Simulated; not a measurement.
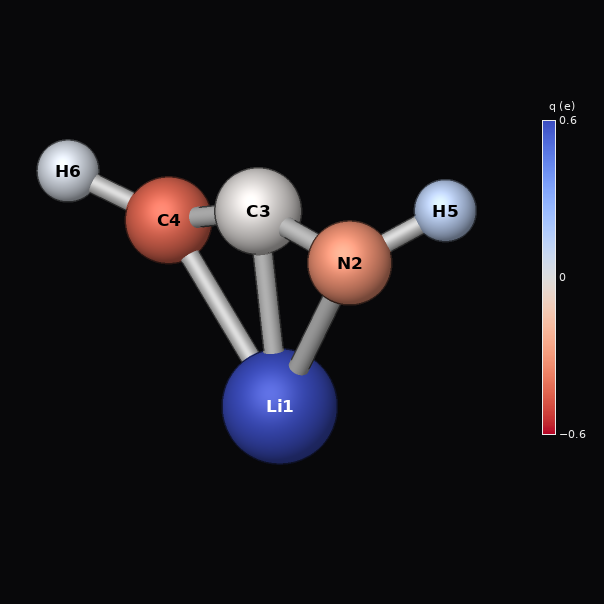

Atoms are coloured by their Mulliken charges. Computed geometry: PBE-D4/def2-SVP optimisation. No frequency run is at hand to confirm it as a minimum. Level of theory: RKS PBE-D4/def2-SVP.

Question: Which atom carries the highest charge (most positive or least negative)?

Answer: Li1 (0.60 e).

Question: And the lowest?

Answer: C4 (−0.44 e).

List the Mulliken charges.

```
atom  value (e)
 Li1       0.60
  N2      −0.32
  C3      −0.01
  C4      −0.44
  H5       0.13
  H6       0.04
```

Mulliken values depend strongly on the basis set and can even reverse the polarity of a bond.

Run time: the run behind this (6 atoms in its input) took 11 s on 2 threads of Arm Neoverse V2. The host was shared, and the program was a development build.
